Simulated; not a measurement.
```sh
dft run in.yaml --threads 2 --pin off --events-out ev --progress --plain --max-ram 4352MiB
```

```yaml
crystal:
  periodic: [false, false, false]
  atoms:
    - {symbol: C, position_ang: [-1.066359, 0.657566, -0.748973]}
    - {symbol: Al, position_ang: [1.980577, -1.563949, -0.189019]}
    - {symbol: S, position_ang: [-0.278553, -0.321706, 0.408155]}
    - {symbol: H, position_ang: [-1.452815, 0.159041, -1.625262]}
    - {symbol: H, position_ang: [-1.080542, 1.732498, -0.660894]}
    - {symbol: H, position_ang: [0.051643, 0.625818, 1.298741]}
    - {symbol: H, position_ang: [1.909688, -1.381907, 1.476065]}
basis:
  gaussian: {orbitals: def2-TZVPP}
magnetization: {spin_polarized: true, initial_magnetization: 1}
hamiltonian: {xc: {name: wB97M-V}}
```

What structure does this define?

It has 7 atoms: 1 carbon, 4 hydrogen, 1 aluminium and 1 sulfur (CH₄AlS). The point group is C1. It is an open-shell species. Coordination: 1 C trigonal planar; 1 Al bent; 1 S trigonal pyramidal.

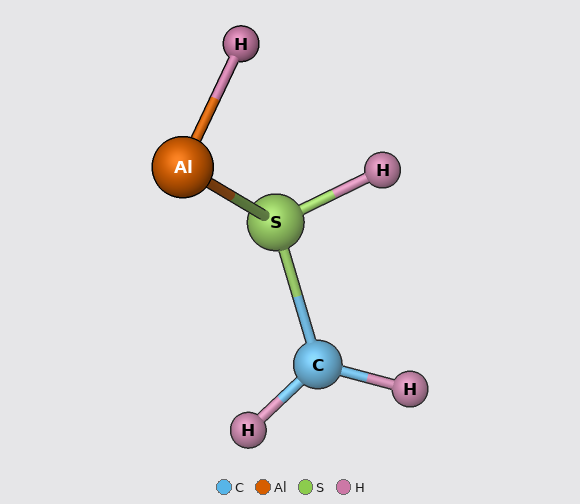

The wB97M-V/def2-TZVPP run behind this (7 atoms in its input) took 9 s of wall time on 2 threads of Intel Xeon Platinum 8488C. The host was shared, and the program was a development build.
